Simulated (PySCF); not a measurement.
# C₄H₁₁AsGe: NMR shifts, electronic excitations and K edges in gas and solvents, part 2 of 2

PySCF 2.14.0. Atoms count from 0. The steps go on from the part before.

### 5 Excited states and response: B3LYP/def2-SVPD

What the job is given:

```
{"job": {"kind": "uv", "xc": "B3LYP", "basis": "def2-SVPD", "dynamic": true, "nstates": 6, "ntriplets": 0}, "charge": 0, "multiplicity": 1}
C     -1.378164     1.180681     1.803046
C     -1.369373     0.835546     0.511587
Ge    -0.344736    -0.654816    -0.199019
C     -1.451878    -1.784734    -1.346833
As     1.491192     0.317886    -1.456972
C      2.446723     1.012103     0.129961
H     -1.944443     2.043385     2.172897
H     -0.820203     0.611691     2.556624
H     -1.945349     1.444458    -0.198255
H      0.195551    -1.459603     1.008741
H     -2.301886    -2.186144    -0.775578
H     -0.864667    -2.627058    -1.741522
H     -1.840960    -1.202697    -2.194780
H      2.238183    -1.014106    -1.529365
H      1.886442     1.877322     0.512681
H      2.542094     0.266151     0.930421
H      3.447148     1.350361    -0.174458
```

Method: TDDFT B3LYP/def2-SVPD, vertical, gas phase, core orbitals frozen in the response.

The program printed:

```text
coarse grid: 62664 points
cycle   1  E = -4471.2849708629  dE = -1.189e+00  |g| = 6.488e-01  |ddm| = 5.574e+00
cycle   2  E = -4471.2365066568  dE =  4.846e-02  |g| = 7.942e-01  |ddm| = 1.761e+00
cycle   3  E = -4471.3635921083  dE = -1.271e-01  |g| = 6.080e-02  |ddm| = 1.105e+00
cycle   4  E = -4471.3645432870  dE = -9.512e-04  |g| = 2.635e-02  |ddm| = 1.227e-01
cycle   5  E = -4471.3647051846  dE = -1.619e-04  |g| = 1.125e-02  |ddm| = 3.910e-02
cycle   6  E = -4471.3647350503  dE = -2.987e-05  |g| = 3.116e-03  |ddm| = 1.625e-02
cycle   7  E = -4471.3647376921  dE = -2.642e-06  |g| = 6.602e-04  |ddm| = 4.709e-03
final grid: 130040 points
cycle   8  E = -4471.3647036597  dE = -3.635e-08  |g| = 1.054e-03  |ddm| = 1.318e-02
cycle   9  E = -4471.3647030095  dE =  6.501e-07  |g| = 1.855e-03  |ddm| = 3.516e-03
cycle  10  E = -4471.3647039604  dE = -9.509e-07  |g| = 1.703e-04  |ddm| = 2.208e-03
cycle  11  E = -4471.3647039682  dE = -7.853e-09  |g| = 2.595e-05  |ddm| = 2.207e-04
cycle  12  E = -4471.3647039684  dE = -1.828e-10  |g| = 5.731e-06  |ddm| = 4.535e-05
converged SCF energy = -4471.3647039684

Static polarisability (au): isotropic 118.143, principal 96.225 125.214 132.990

Singlet excitations
state   eV       nm        f      main configurations
  1   5.0580    245.1   0.05893   H->L 0.95
  2   5.7686    214.9   0.01367   H->L+1 0.57, H->L+2 0.36
  3   5.8347    212.5   0.02250   H->L+2 0.57, H->L+1 0.28
  4   6.1365    202.0   0.05154   H-2->L 0.38, H->L+3 0.30, H-1->L 0.25
  5   6.3402    195.6   0.30827   H->L+3 0.52, H-2->L 0.17, H->L+1 0.09
  6   6.4509    192.2   0.16610   H-1->L 0.48, H-3->L 0.26, H-2->L 0.17
```

Wall time 42 s (1 thread of Intel Xeon 6975P-C, shared host); peak memory 1.1 GiB.

Frontier orbitals and where they lie:

```csv
orbital,eV,atoms
HOMO−3,-8.46,"C1 19 %, C3 17 %, Ge2 15 %"
HOMO−2,-8.07,"C1 29 %, Ge2 16 %, C0 16 %"
HOMO−1,-7.51,"As4 24 %, C0 20 %, C1 20 %"
HOMO,-6.48,"As4 54 %, Ge2 15 %, C5 9 %"
LUMO,-0.70,"C0 32 %, C1 27 %, As4 11 %"
LUMO+1,0.03,"Ge2 24 %, As4 24 %, H13 9 %"
LUMO+2,0.18,"As4 27 %, C5 18 %, H13 9 %"
```

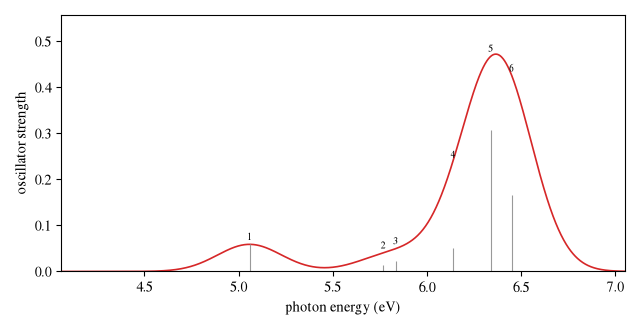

Absorption spectrum from the 6 singlet states computed; above the last one it falls off for lack of states. Lines are broadened to a width of 0.40 eV (Gaussian).

Further results of this job:

```csv
property,computed
dipole moment (D),0.69
polarisability (Å³),17.51
HOMO–LUMO gap (eV),5.78
−ε(HOMO) (eV),6.48
C6 with itself (au),4633
```

### 6 Ultraviolet spectrum: B3LYP/def2-SVPD in chloroform

Settings changed since step 5:

```diff
@@ -1,2 +1,2 @@
-{"job": {"kind": "uv", "xc": "B3LYP", "basis": "def2-SVPD", "dynamic": true, "nstates": 6, "ntriplets": 0}, "charge": 0, "multiplicity": 1}
+{"job": {"kind": "uv", "xc": "B3LYP", "basis": "def2-SVPD", "solvent": "chloroform", "nstates": 6, "ntriplets": 0}, "charge": 0, "multiplicity": 1}
 C     -1.378164     1.180681     1.803046
```

Method: TDDFT B3LYP/def2-SVPD, vertical, IEF-PCM chloroform (non-equilibrium linear response), core orbitals frozen in the response.

The program printed:

```text
coarse grid: 62664 points
cycle   1  E = -4471.2885289450  dE = -1.192e+00  |g| = 6.462e-01  |ddm| = 5.569e+00
cycle   2  E = -4471.2441767013  dE =  4.435e-02  |g| = 7.833e-01  |ddm| = 1.760e+00
cycle   3  E = -4471.3664054163  dE = -1.222e-01  |g| = 4.895e-02  |ddm| = 1.081e+00
cycle   4  E = -4471.3669906777  dE = -5.853e-04  |g| = 2.160e-02  |ddm| = 1.053e-01
cycle   5  E = -4471.3670969345  dE = -1.063e-04  |g| = 9.551e-03  |ddm| = 3.224e-02
cycle   6  E = -4471.3671176944  dE = -2.076e-05  |g| = 2.265e-03  |ddm| = 1.315e-02
cycle   7  E = -4471.3671190621  dE = -1.368e-06  |g| = 4.753e-04  |ddm| = 3.534e-03
final grid: 130040 points
cycle   8  E = -4471.3670854387  dE = -1.530e-07  |g| = 7.025e-04  |ddm| = 1.307e-02
cycle   9  E = -4471.3670852110  dE =  2.277e-07  |g| = 1.158e-03  |ddm| = 2.272e-03
cycle  10  E = -4471.3670855664  dE = -3.554e-07  |g| = 1.017e-04  |ddm| = 1.333e-03
cycle  11  E = -4471.3670855690  dE = -2.573e-09  |g| = 1.941e-05  |ddm| = 1.413e-04
cycle  12  E = -4471.3670855691  dE = -1.091e-10  |g| = 5.174e-06  |ddm| = 3.302e-05
converged SCF energy = -4471.3670855691

Static polarisability (au): isotropic 153.601, principal 127.647 159.181 173.974

Singlet excitations
state   eV       nm        f      main configurations
  1   5.0896    243.6   0.10374   H->L 0.96
  2   5.8163    213.2   0.02380   H->L+2 0.53, H->L+1 0.41
  3   5.8543    211.8   0.07333   H->L+1 0.48, H->L+2 0.41
  4   6.1132    202.8   0.08719   H->L+3 0.39, H-2->L 0.33, H-1->L 0.21
  5   6.2465    198.5   0.45145   H->L+3 0.49, H-1->L 0.21, H-2->L 0.16
  6   6.3790    194.4   0.18172   H-1->L 0.44, H-2->L 0.26, H-3->L 0.22
```

Run time: 34 s. Hardware: 1 thread of Intel Xeon 6975P-C, shared host; peak memory 1.2 GiB.

Key values: HOMO -6.45 eV, LUMO -0.61 eV; lowest singlet 5.09 eV.

### 7 TDDFT and polarisability: B3LYP/def2-SVPD in dimethylsulfoxide

Settings changed since step 6:

```diff
@@ -1,2 +1,2 @@
-{"job": {"kind": "uv", "xc": "B3LYP", "basis": "def2-SVPD", "solvent": "chloroform", "nstates": 6, "ntriplets": 0}, "charge": 0, "multiplicity": 1}
+{"job": {"kind": "uv", "xc": "B3LYP", "basis": "def2-SVPD", "solvent": "dimethylsulfoxide", "nstates": 6, "ntriplets": 0}, "charge": 0, "multiplicity": 1}
 C     -1.378164     1.180681     1.803046
```

Level: TDDFT B3LYP/def2-SVPD, vertical, IEF-PCM dimethylsulfoxide (non-equilibrium linear response), core orbitals frozen in the response.

The program printed:

```text
coarse grid: 62664 points
cycle   1  E = -4471.2898445757  dE = -1.193e+00  |g| = 6.453e-01  |ddm| = 5.567e+00
cycle   2  E = -4471.2471057178  dE =  4.274e-02  |g| = 7.793e-01  |ddm| = 1.763e+00
cycle   3  E = -4471.3674782446  dE = -1.204e-01  |g| = 4.584e-02  |ddm| = 1.074e+00
cycle   4  E = -4471.3679862274  dE = -5.080e-04  |g| = 2.005e-02  |ddm| = 1.022e-01
cycle   5  E = -4471.3680774963  dE = -9.127e-05  |g| = 9.074e-03  |ddm| = 3.094e-02
cycle   6  E = -4471.3680960666  dE = -1.857e-05  |g| = 2.015e-03  |ddm| = 1.235e-02
cycle   7  E = -4471.3680971395  dE = -1.073e-06  |g| = 4.556e-04  |ddm| = 3.249e-03
final grid: 130040 points
cycle   8  E = -4471.3680636745  dE = -1.669e-07  |g| = 6.583e-04  |ddm| = 1.301e-02
cycle   9  E = -4471.3680634877  dE =  1.867e-07  |g| = 1.067e-03  |ddm| = 2.125e-03
cycle  10  E = -4471.3680637853  dE = -2.975e-07  |g| = 9.162e-05  |ddm| = 1.225e-03
cycle  11  E = -4471.3680637873  dE = -2.003e-09  |g| = 1.801e-05  |ddm| = 1.286e-04
cycle  12  E = -4471.3680637873  dE = -7.276e-11  |g| = 5.469e-06  |ddm| = 3.384e-05
converged SCF energy = -4471.3680637873

Static polarisability (au): isotropic 173.071, principal 147.822 175.819 195.574

Singlet excitations
state   eV       nm        f      main configurations
  1   5.1139    242.4   0.11199   H->L 0.95
  2   5.8446    212.1   0.02426   H->L+2 0.66, H->L+1 0.27
  3   5.8764    211.0   0.08710   H->L+1 0.61, H->L+2 0.27
  4   6.1163    202.7   0.07922   H->L+3 0.36, H-2->L 0.36, H-1->L 0.21
  5   6.2445    198.5   0.45520   H->L+3 0.52, H-1->L 0.20, H-2->L 0.14
  6   6.3670    194.7   0.18435   H-1->L 0.46, H-2->L 0.26, H-3->L 0.21
```

Wall time 34 s (1 thread of Intel Xeon 6975P-C, shared host); peak memory 1.2 GiB.

Key values: HOMO -6.46 eV, LUMO -0.60 eV; lowest singlet 5.11 eV.

### 8 Core excitations: BHandHLYP/def2-SVPD+aug-pcX-1+pcseg-1

Settings changed since step 7:

```diff
@@ -1,2 +1,2 @@
-{"job": {"kind": "uv", "xc": "B3LYP", "basis": "def2-SVPD", "solvent": "dimethylsulfoxide", "nstates": 6, "ntriplets": 0}, "charge": 0, "multiplicity": 1}
+{"job": {"kind": "xas", "xc": "BHandHLYP", "basis": {"default": "aug-pcX-1", "H": "pcseg-1", "Ge": "def2-SVPD", "As": "def2-SVPD"}}, "charge": 0, "multiplicity": 1}
 C     -1.378164     1.180681     1.803046
```

Level: core-valence-separated TDA BHandHLYP/aug-pcX-1 H:pcseg-1 Ge:def2-SVPD As:def2-SVPD, K edges, non-relativistic, gas phase.

The program printed:

```text
coarse grid: 62664 points
cycle   1  E = -4471.1688660739  dE = -1.119e+00  |g| = 4.277e-01  |ddm| = 4.326e+00
cycle   2  E = -4471.1877347724  dE = -1.887e-02  |g| = 3.530e-01  |ddm| = 7.719e-01
cycle   3  E = -4471.2085719190  dE = -2.084e-02  |g| = 3.928e-02  |ddm| = 3.627e-01
cycle   4  E = -4471.2088942731  dE = -3.224e-04  |g| = 1.338e-02  |ddm| = 6.508e-02
cycle   5  E = -4471.2089344711  dE = -4.020e-05  |g| = 4.243e-03  |ddm| = 1.921e-02
cycle   6  E = -4471.2089388384  dE = -4.367e-06  |g| = 1.065e-03  |ddm| = 4.740e-03
final grid: 130040 points
cycle   7  E = -4471.2089197681  dE = -1.831e-08  |g| = 1.252e-03  |ddm| = 4.127e-03
cycle   8  E = -4471.2089195257  dE =  2.424e-07  |g| = 1.604e-03  |ddm| = 2.641e-03
cycle   9  E = -4471.2089201568  dE = -6.311e-07  |g| = 5.676e-05  |ddm| = 1.457e-03
cycle  10  E = -4471.2089201576  dE = -8.349e-10  |g| = 1.733e-05  |ddm| = 8.567e-05
converged SCF energy = -4471.2089201576

C K edge
   eV          f      from atoms
  282.336   0.03855   C1
  282.352   0.08093   C0
  284.862   0.02933   C5
  285.138   0.00040   C3
  285.727   0.02957   C5
  285.728   0.02778   C3
  285.761   0.01486   C1
  285.884   0.00863   C0
  286.089   0.02554   C3
  286.139   0.03079   C3
  286.200   0.02182   C1
  286.240   0.01732   C5
  286.286   0.00725   C3
  286.369   0.00728   C5
  286.389   0.02835   C0
  286.505   0.02610   C5
  286.688   0.00796   C1
  286.743   0.00661   C1
  286.764   0.00226   C3
  286.807   0.01335   C5
```

Wall time 19 s (1 thread of Intel Xeon 6975P-C, shared host); peak memory 1.1 GiB.

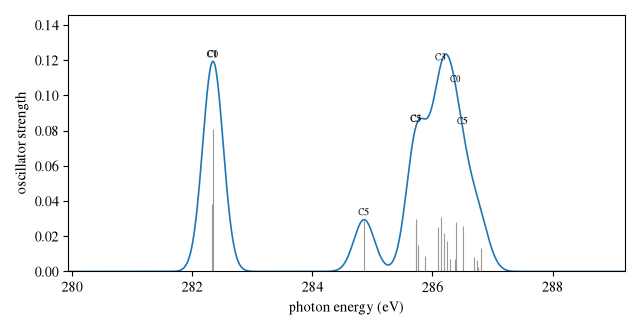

The C K edge. Lines are broadened to a width of 0.40 eV (Gaussian).

### 9 Comparing the runs: NMR shifts

Shifts (ppm) of some atoms, chosen among heavy atoms and hydrogens apart, with basis size and wall time:

```csv
run,C1,C0,C3,H8,H6,Ge2,As4,functions,time
PBE0/pcSseg-1 in chloroform,147.8,143.0,-1.6,6.53,6.39,-34,159,205,26 s
PBE0/pcSseg-1 in dimethylsulfoxide,148.4,143.7,-1.5,6.58,6.43,-34,158,205,24 s
```

The continuum's effect on the ground state:

```csv
solvent,ε,polarisation energy (Eh),μ (D)
chloroform,4.71,-0.0029,1.02
dimethylsulfoxide,46.83,-0.0041,1.11
```

### 10 Run by run: electronic excitations

Excitations and ground-state properties, with basis size and wall time:

```csv
run,lowest singlet (eV),brightest (eV),f,gap (eV),α (Å³),μ (D),functions,time
B3LYP/def2-SVPD,5.06,6.34,0.308,5.78,17.51,0.69,244,42 s
B3LYP/def2-SVPD in chloroform,5.09,6.25,0.451,5.85,22.76,0.86,244,34 s
B3LYP/def2-SVPD in dimethylsulfoxide,5.11,6.24,0.455,5.87,25.65,0.93,244,34 s
```

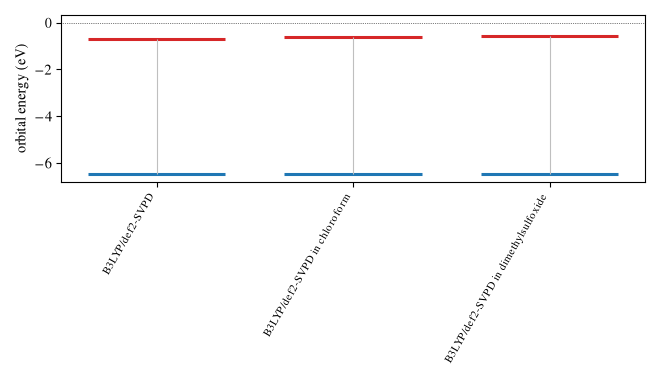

HOMO (blue) and LUMO (red) run by run.

The continuum's effect on the ground state:

```csv
solvent,ε,polarisation energy (Eh),μ (D)
chloroform,4.71,-0.0026,0.86
dimethylsulfoxide,46.83,-0.0038,0.93
```

### 11 Outcome

This closing draws on all 2 parts.

| quantity | value |
| --- | --- |
| point group | C1 |
| rotational constants (main isotopes) | 2.06, 1.08, 0.79 GHz |
| 13C shifts against TMS (PBE0/pcSseg-1, chloroform) | 147.8, 143.0, 0.8, -1.6 ppm |
| 1H shifts against TMS (PBE0/pcSseg-1, chloroform, means over atoms taken as alike) | 6.53, 6.39, 6.19, 4.56, 2.53, 0.96, 0.53 ppm |
| 73Ge shifts against GeMe4 (PBE0/pcSseg-1, chloroform) | -34 ppm |
| 75As shifts against AsH3 (PBE0/pcSseg-1, chloroform) | 159 ppm |
| lowest singlet (B3LYP/def2-SVPD) | 5.06 eV (245 nm), f = 0.059 |
| brightest single state of those computed | state 5, 6.34 eV, f = 0.308 |
| C K edge | first line 282.34 eV, strongest 282.35 eV (f = 0.081) |
| range of the shift of As4 | 158 to 159 ppm |
| range of the lowest singlet | 5.06 to 5.11 eV |

What this shows: The most deshielded carbon is C1 (alkene CH), at 147.8 ppm: the olefinic region. The most deshielded hydrogen is H8 (hydrogen on an alkene CH), at 6.53 ppm: a vinylic proton, deshielded by the sp2 carbon and the C=C anisotropy. At PBE0/pcSseg-1: Shielding is most anisotropic at As4 (span 332 ppm, paramagnetic term -1122 ppm). At the C edge the strongest single line lifts a 1s electron of C0 into several orbitals, led by LUMO (weight 0.56), 0.0 eV above the first line. Absolute edge energies from this method are off by several eV; spacings are better. In ppm, As4 moves most: its shift spreads over 1 ppm, from 158 (PBE0/pcSseg-1 in dimethylsulfoxide) to 159 (PBE0/pcSseg-1 in chloroform). The lowest singlet runs from 5.06 eV (B3LYP/def2-SVPD) to 5.11 eV (B3LYP/def2-SVPD in dimethylsulfoxide), while the orbital gap spans 5.78 to 5.87 eV. The lowest state need not be the same one in every run. Spin-orbit coupling is left out, which matters for shieldings and couplings at and beside the heavy atoms.
